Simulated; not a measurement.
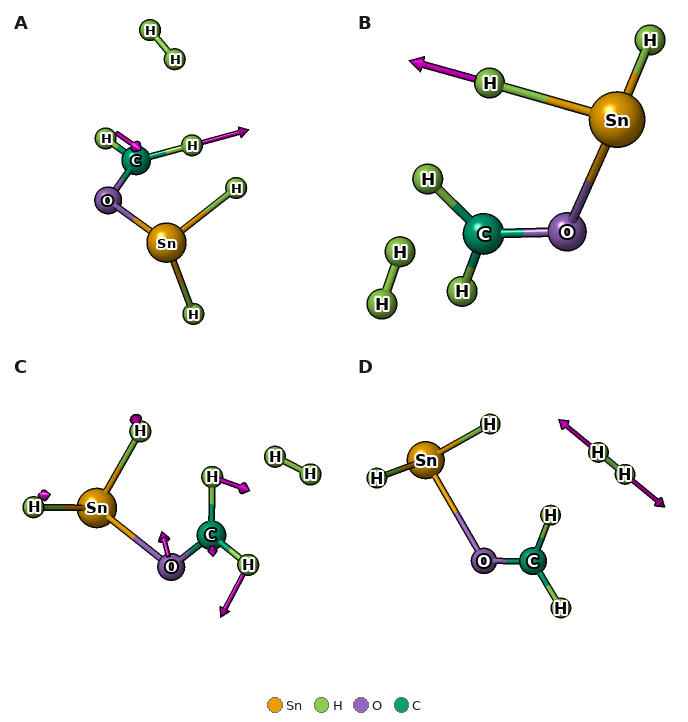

4 normal modes of one molecule or complex, as arrows. Harmonic vibrations computed with RKS PBE0-D4/def2-TZVP, core potentials on Sn at a stationary point of the same level.

Match the panels to the wavenumbers 251 cm⁻¹, 1637 cm⁻¹, 3081 cm⁻¹, 4378 cm⁻¹.

A: 3081 cm⁻¹, out-of-phase stretching of 2 C–H bonds
B: 1637 cm⁻¹, Sn–H stretching
C: 251 cm⁻¹
D: 4378 cm⁻¹, H–H stretching

The PBE0-D4/def2-TZVP vibrational analysis behind this (9 atoms in its input) took 99 s on 4 threads of Arm Neoverse N1. The host was shared with other jobs. The program was a development build.
